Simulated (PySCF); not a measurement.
# C₂H₉GaSi: NMR shifts at several levels of theory

Aim: compute the NMR shifts of C₂H₉GaSi (`[CH3][GaH][CH2][SiH3]`) at several levels, and see how far they spread and what each costs.

Computed with PySCF 2.14.0, with density-fitted response routines of our own, on a single molecule in the gas phase. Atoms count from 0, in the outputs and in this text.

1 further run of the same task is left out (for a known fault of the program). Runs told in other sessions of the task aren't counted.

## 1. The starting structure

13 atoms, charge 0, multiplicity 1; geometry from: PBE0-D3(BJ)/def2-SVP.

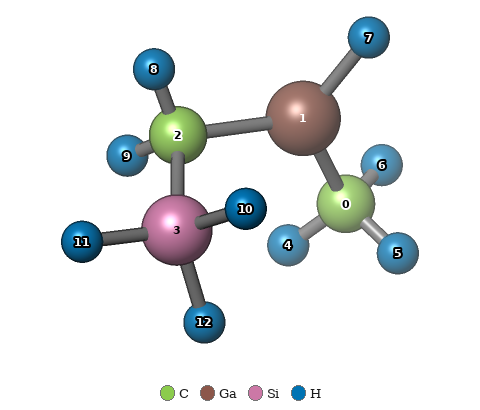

The starting geometry (carbon green, gallium brown, silicon pink, hydrogen blue), atoms numbered.

## 2. NMR shieldings: PBE0/6-31G*

Job settings and geometry (Å):

```
{"job": {"kind": "nmr", "xc": "PBE0", "basis": "6-31G*", "pop": true}, "charge": 0, "multiplicity": 1}
C      2.302451    -0.350600    -0.042096
Ga     0.837613     0.946806     0.157912
C     -0.917201     0.601891    -0.679226
Si    -1.980499    -0.573173     0.323283
H      2.117490    -1.077431    -0.846544
H      2.417913    -0.911969     0.900961
H      3.262785     0.154603    -0.229401
H      1.023401     2.251507     1.023165
H     -1.469060     1.546148    -0.816719
H     -0.758418     0.143798    -1.670889
H     -2.217490    -0.035029     1.701397
H     -3.317111    -0.816660    -0.306608
H     -1.296035    -1.896875     0.474393
```

Method: GIAO PBE0/6-31G* NMR shielding, non-relativistic, gas phase.

On the command line:

```
OMP_NUM_THREADS=1 python probes_run.py task.json out
```

The driver reads the jobs from task.json and runs them one after another.

Standard output:

```text
coarse grid: 46440 points
cycle   1  E = -2295.1074867675  dE = -5.867e-01  |g| = 6.364e-01  |ddm| = 3.056e+00
cycle   2  E = -2295.0646962722  dE =  4.279e-02  |g| = 8.055e-01  |ddm| = 1.065e+00
cycle   3  E = -2295.1811846188  dE = -1.165e-01  |g| = 3.102e-02  |ddm| = 6.204e-01
cycle   4  E = -2295.1813455032  dE = -1.609e-04  |g| = 1.748e-02  |ddm| = 4.809e-02
cycle   5  E = -2295.1814242994  dE = -7.880e-05  |g| = 3.919e-03  |ddm| = 1.872e-02
cycle   6  E = -2295.1814287966  dE = -4.497e-06  |g| = 7.261e-04  |ddm| = 4.415e-03
final grid: 95984 points
cycle   7  E = -2295.1814354897  dE =  2.045e-08  |g| = 8.924e-04  |ddm| = 1.760e-03
cycle   8  E = -2295.1814353604  dE =  1.293e-07  |g| = 1.175e-03  |ddm| = 1.796e-03
cycle   9  E = -2295.1814356738  dE = -3.135e-07  |g| = 6.233e-05  |ddm| = 1.010e-03
cycle  10  E = -2295.1814356750  dE = -1.192e-09  |g| = 1.260e-05  |ddm| = 7.885e-05
cycle  11  E = -2295.1814356751  dE = -3.183e-11  |g| = 2.041e-06  |ddm| = 1.201e-05
converged SCF energy = -2295.1814356751

GIAO shielding tensors (ppm)
atom      isotropic    diamagn.    paramagn.     s11        s22        s33       span
  0 C      189.972     245.756     -55.784    171.137    196.394    202.385     31.248
  1 Ga    1298.766    2642.909   -1344.143   1095.621   1317.364   1483.313    387.691
  2 C      192.505     243.900     -51.394    174.302    191.798    211.416     37.114
  3 Si     465.524     880.923    -415.399    442.033    450.498    504.041     62.007
  4 H       31.456      29.415       2.041     26.400     30.337     37.630     11.230
  5 H       31.963      29.007       2.956     27.643     29.058     39.189     11.546
  6 H       31.638      28.398       3.239     27.000     28.541     39.373     12.374
  7 H       24.927      29.028      -4.101     19.014     20.692     35.075     16.062
  8 H       31.608      28.576       3.032     26.458     28.875     39.490     13.033
  9 H       31.868      29.281       2.587     27.248     29.570     38.785     11.537
 10 H       27.816      29.599      -1.783     24.339     26.213     32.895      8.556
 11 H       27.647      28.580      -0.933     24.422     25.289     33.231      8.809
 12 H       27.808      30.309      -2.501     24.017     27.005     32.402      8.385
```

Run time: 10 s. Hardware: 1 thread of Arm Neoverse V1, shared host; peak memory 0.54 GiB.

Shifts follow as δ = σ(reference) − σ, with reference shieldings (ppm) from runs at the same level and on the same kind of geometry: 1H TMS 31.96, 13C TMS 194.1, 29Si TMS 418.1, 71Ga GaH4- 1880. The references are single molecules in the gas phase. Shifts against hydride references such as AlH4− lie on their own scale. Atoms listed in one row are averaged.

```csv
atoms,environment,σ (ppm),δ (ppm)
C0,methyl carbon bonded to Ga,190.0,4.2
C2,sp3 CH2 bonded to Ga and Si,192.5,1.6
H7,hydrogen on a Ga bonded to 2 C,24.93,7.04
"H10, H11, H12",hydrogen on a silicon bonded to C,27.76,4.21
"H4, H5, H6",hydrogen on a methyl carbon bonded to Ga,31.69,0.28
"H8, H9",hydrogen on an sp3 CH2 bonded to Ga and Si,31.74,0.23
Ga1,"Ga bonded to 2 C, H",1299,581
Si3,"silicon bonded to C, 3 H",465.5,-47.4
```

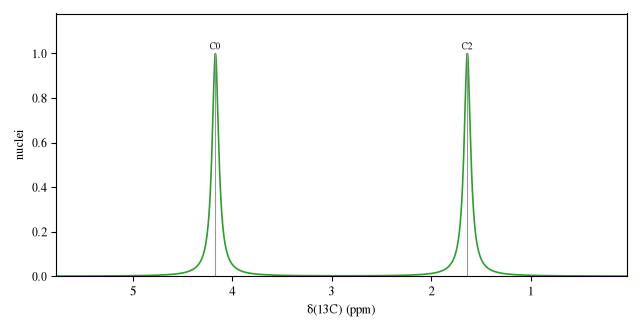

13C lines at the computed shifts, without couplings. Lines are broadened to a width of 0.08 ppm (Lorentzian).

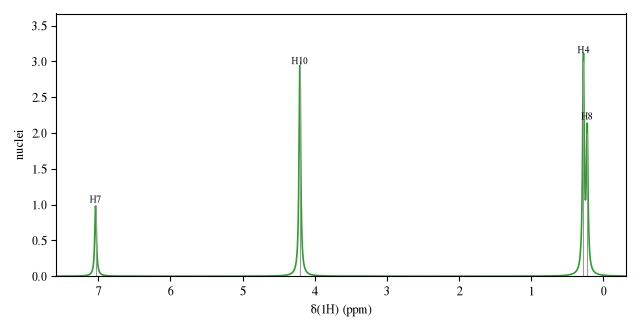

1H lines at the computed shifts, without couplings. Lines are broadened to a width of 0.03 ppm (Lorentzian).

The run also stored atomic charges by several schemes (e):

```csv
atoms,Mulliken,IAO,Hirshfeld,ESP fit
C0,-0.67,-0.73,-0.23,-0.66
Ga1,0.16,0.70,0.40,0.66
C2,-0.68,-0.83,-0.27,-0.57
Si3,0.37,0.58,0.27,0.38
```

Hirshfeld charges:

C0 -0.23; Ga1 0.40; C2 -0.27; Si3 0.27; H4 0.03; H5 0.04; H6 0.04; H7 -0.13; H8 0.04; H9 0.04; H10 -0.08; H11 -0.08; H12 -0.08

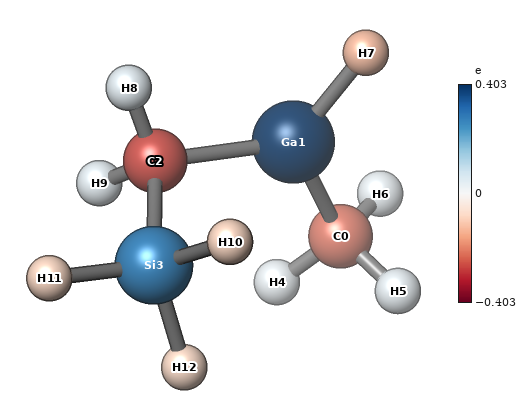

Hirshfeld charges, as colours on the atoms.

Mayer bond orders: C0–Ga1 1.03, Ga1–C2 0.99, C2–Si3 0.95.

## 3. Nuclear shieldings: PBE0/def2-SVP

Settings changed since step 2:

```diff
@@ -1,2 +1,2 @@
-{"job": {"kind": "nmr", "xc": "PBE0", "basis": "6-31G*", "pop": true}, "charge": 0, "multiplicity": 1}
+{"job": {"kind": "nmr", "xc": "PBE0", "basis": "def2-SVP", "pop": true}, "charge": 0, "multiplicity": 1}
 C      2.302451    -0.350600    -0.042096
```

With the program's defaults for keys left out, this is: GIAO PBE0/def2-SVP NMR shielding, non-relativistic, gas phase.

Standard output:

```text
coarse grid: 46440 points
cycle   1  E = -2295.0198072893  dE = -6.209e-01  |g| = 6.016e-01  |ddm| = 3.330e+00
cycle   2  E = -2294.9813567415  dE =  3.845e-02  |g| = 7.510e-01  |ddm| = 1.056e+00
cycle   3  E = -2295.0881157770  dE = -1.068e-01  |g| = 2.900e-02  |ddm| = 6.137e-01
cycle   4  E = -2295.0882996933  dE = -1.839e-04  |g| = 1.619e-02  |ddm| = 5.176e-02
cycle   5  E = -2295.0883729901  dE = -7.330e-05  |g| = 4.388e-03  |ddm| = 1.999e-02
cycle   6  E = -2295.0883783679  dE = -5.378e-06  |g| = 5.909e-04  |ddm| = 4.829e-03
final grid: 95984 points
cycle   7  E = -2295.0883711213  dE = -4.985e-08  |g| = 5.810e-04  |ddm| = 1.677e-03
cycle   8  E = -2295.0883711026  dE =  1.871e-08  |g| = 6.794e-04  |ddm| = 1.287e-03
cycle   9  E = -2295.0883712086  dE = -1.060e-07  |g| = 7.427e-05  |ddm| = 6.606e-04
cycle  10  E = -2295.0883712103  dE = -1.630e-09  |g| = 8.795e-06  |ddm| = 8.963e-05
cycle  11  E = -2295.0883712103  dE = -2.547e-11  |g| = 2.741e-06  |ddm| = 1.022e-05
converged SCF energy = -2295.0883712103

GIAO shielding tensors (ppm)
atom      isotropic    diamagn.    paramagn.     s11        s22        s33       span
  0 C      192.818     245.562     -52.744    175.203    198.083    205.168     29.964
  1 Ga    1236.436    2638.759   -1402.323   1032.754   1222.335   1454.219    421.465
  2 C      193.618     247.023     -53.405    174.520    193.512    212.822     38.301
  3 Si     486.631     879.558    -392.927    460.994    468.978    529.921     68.927
  4 H       30.898      30.349       0.549     26.070     29.330     37.294     11.224
  5 H       31.347      29.387       1.959     27.203     28.196     38.641     11.438
  6 H       30.998      28.034       2.963     26.497     27.743     38.752     12.255
  7 H       24.905      29.138      -4.233     19.531     20.607     34.578     15.048
  8 H       30.869      29.417       1.452     25.974     28.232     38.400     12.426
  9 H       31.156      30.657       0.499     26.679     28.775     38.015     11.336
 10 H       27.392      29.450      -2.058     23.961     25.742     32.473      8.512
 11 H       27.107      28.261      -1.153     23.821     24.592     32.909      9.088
 12 H       27.370      30.201      -2.831     23.659     26.467     31.984      8.325
```

Run time: 12 s. Hardware: 1 thread of Arm Neoverse V1, shared host; peak memory 0.62 GiB.

In short: δ C0 0.9, C2 0.1, Ga1 583, Si3 -79.5, H7 6.44, H10 4.05 ppm (means over like atoms).

## 4. NMR shieldings: PBE0/def2-TZVP

Settings changed since step 3:

```diff
@@ -1,2 +1,2 @@
-{"job": {"kind": "nmr", "xc": "PBE0", "basis": "def2-SVP", "pop": true}, "charge": 0, "multiplicity": 1}
+{"job": {"kind": "nmr", "xc": "PBE0", "basis": "def2-TZVP", "pop": true}, "charge": 0, "multiplicity": 1}
 C      2.302451    -0.350600    -0.042096
```

Method: GIAO PBE0/def2-TZVP NMR shielding, non-relativistic, gas phase.

Standard output:

```text
coarse grid: 46440 points
cycle   1  E = -2295.4308706120  dE = -5.853e-01  |g| = 8.366e-01  |ddm| = 2.520e+00
cycle   2  E = -2295.3638348991  dE =  6.704e-02  |g| = 1.108e+00  |ddm| = 1.071e+00
cycle   3  E = -2295.5236164051  dE = -1.598e-01  |g| = 3.604e-02  |ddm| = 6.292e-01
cycle   4  E = -2295.5238015145  dE = -1.851e-04  |g| = 2.009e-02  |ddm| = 4.026e-02
cycle   5  E = -2295.5238971591  dE = -9.564e-05  |g| = 5.936e-03  |ddm| = 1.774e-02
cycle   6  E = -2295.5239061967  dE = -9.038e-06  |g| = 8.993e-04  |ddm| = 4.778e-03
final grid: 95984 points
cycle   7  E = -2295.5238864516  dE =  3.363e-09  |g| = 1.091e-03  |ddm| = 2.474e-03
cycle   8  E = -2295.5238862460  dE =  2.056e-07  |g| = 1.466e-03  |ddm| = 1.732e-03
cycle   9  E = -2295.5238867380  dE = -4.920e-07  |g| = 1.062e-04  |ddm| = 9.989e-04
cycle  10  E = -2295.5238867413  dE = -3.337e-09  |g| = 9.344e-06  |ddm| = 9.213e-05
cycle  11  E = -2295.5238867413  dE = -1.273e-11  |g| = 4.817e-06  |ddm| = 9.580e-06
converged SCF energy = -2295.5238867413

GIAO shielding tensors (ppm)
atom      isotropic    diamagn.    paramagn.     s11        s22        s33       span
  0 C      186.633     245.378     -58.746    168.764    191.742    199.392     30.627
  1 Ga    1099.450    2644.297   -1544.848    862.581   1093.311   1342.458    479.877
  2 C      185.628     242.148     -56.521    165.671    185.165    206.047     40.376
  3 Si     409.662     878.468    -468.807    380.250    391.586    457.149     76.900
  4 H       31.167      30.020       1.147     26.613     29.708     37.181     10.568
  5 H       31.604      29.265       2.339     27.701     28.560     38.551     10.850
  6 H       31.236      28.459       2.778     26.975     28.159     38.576     11.601
  7 H       24.945      28.812      -3.867     19.772     20.647     34.416     14.643
  8 H       30.926      28.616       2.310     26.422     28.436     37.921     11.499
  9 H       31.241      29.434       1.807     27.169     29.020     37.536     10.367
 10 H       27.276      29.379      -2.103     23.983     25.643     32.201      8.218
 11 H       27.007      28.321      -1.315     23.950     24.478     32.591      8.641
 12 H       27.264      29.923      -2.658     23.689     26.413     31.691      8.002
```

It took 27 s on 1 thread of Arm Neoverse V1, shared host; peak memory 0.95 GiB.

Key values: δ C2 1.0, C0 0.0, Ga1 646, Si3 -78.1, H7 6.54, H10 4.30 ppm (means over like atoms).

## 5. Shielding tensors: PBE0/cc-pVDZ

Settings changed since step 4:

```diff
@@ -1,2 +1,2 @@
-{"job": {"kind": "nmr", "xc": "PBE0", "basis": "def2-TZVP", "pop": true}, "charge": 0, "multiplicity": 1}
+{"job": {"kind": "nmr", "xc": "PBE0", "basis": "cc-pVDZ", "pop": true}, "charge": 0, "multiplicity": 1}
 C      2.302451    -0.350600    -0.042096
```

With the program's defaults for keys left out, this is: GIAO PBE0/cc-pVDZ NMR shielding, non-relativistic, gas phase.

Standard output:

```text
coarse grid: 46440 points
cycle   1  E = -2295.3898634494  dE = -5.536e-01  |g| = 4.652e-01  |ddm| = 6.206e+00
cycle   2  E = -2295.3665273548  dE =  2.334e-02  |g| = 5.352e-01  |ddm| = 1.957e+00
cycle   3  E = -2295.4462779227  dE = -7.975e-02  |g| = 4.045e-02  |ddm| = 1.024e+00
cycle   4  E = -2295.4467607410  dE = -4.828e-04  |g| = 1.638e-02  |ddm| = 1.192e-01
cycle   5  E = -2295.4468305440  dE = -6.980e-05  |g| = 5.081e-03  |ddm| = 4.140e-02
cycle   6  E = -2295.4468377730  dE = -7.229e-06  |g| = 7.822e-04  |ddm| = 1.150e-02
final grid: 95984 points
cycle   7  E = -2295.4468363010  dE = -3.502e-08  |g| = 7.821e-04  |ddm| = 4.216e-03
cycle   8  E = -2295.4468362131  dE =  8.794e-08  |g| = 9.632e-04  |ddm| = 3.889e-03
cycle   9  E = -2295.4468364752  dE = -2.622e-07  |g| = 1.048e-04  |ddm| = 1.981e-03
cycle  10  E = -2295.4468364783  dE = -3.138e-09  |g| = 7.375e-06  |ddm| = 2.803e-04
cycle  11  E = -2295.4468364783  dE = -5.002e-12  |g| = 2.576e-06  |ddm| = 2.335e-05
converged SCF energy = -2295.4468364783

GIAO shielding tensors (ppm)
atom      isotropic    diamagn.    paramagn.     s11        s22        s33       span
  0 C      194.903     243.671     -48.768    177.077    200.299    207.333     30.256
  1 Ga    1316.921    2640.857   -1323.937   1093.990   1300.867   1555.905    461.914
  2 C      195.217     241.659     -46.442    175.746    195.077    214.827     39.081
  3 Si     488.526     881.715    -393.189    465.266    473.373    526.939     61.673
  4 H       30.840      29.936       0.904     26.153     29.328     37.039     10.886
  5 H       31.268      28.995       2.273     27.189     28.222     38.395     11.206
  6 H       30.920      27.714       3.206     26.538     27.705     38.518     11.980
  7 H       24.744      29.232      -4.488     19.261     20.439     34.532     15.271
  8 H       30.707      28.427       2.280     25.937     28.147     38.037     12.100
  9 H       30.974      29.599       1.375     26.631     28.657     37.635     11.004
 10 H       27.411      29.623      -2.212     23.883     25.719     32.631      8.748
 11 H       27.102      28.373      -1.271     23.790     24.464     33.051      9.261
 12 H       27.390      30.429      -3.039     23.564     26.456     32.150      8.586
```

Wall time 13 s (1 thread of Arm Neoverse V1, shared host); peak memory 0.69 GiB.

This run: δ C0 1.9, C2 1.5, Ga1 575, Si3 -69.9, H7 6.55, H10 3.99 ppm (means over like atoms).

(Continued in part 2 of 2.)
